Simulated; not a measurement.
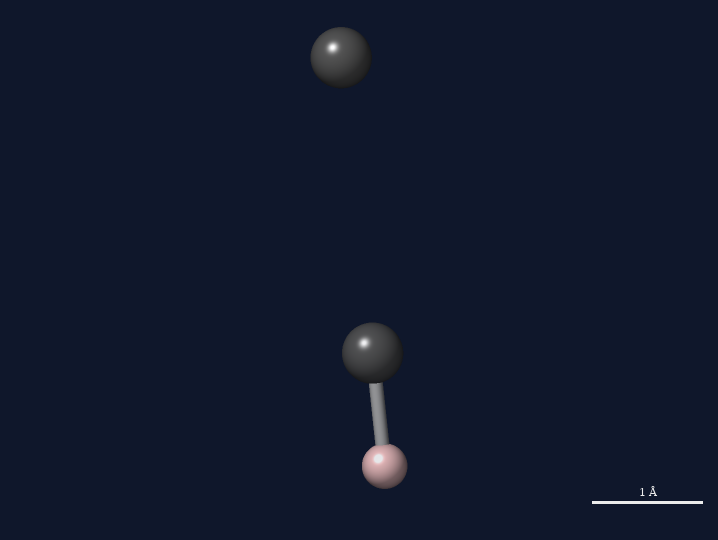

(Drawn from a calculation with the program.)

Rendered structure (ball-and-stick style). Colours: carbon dark grey, hydrogen pink.

The species is neutral and a spin doublet. Geometry: a fixed input geometry, not necessarily a minimum.

What does the picture show?

It has 3 atoms: 2 carbon and 1 hydrogen (C2H). Judged by distances it falls into 2 fragments: CH, C. It is an open-shell species. All atoms lie on one line.
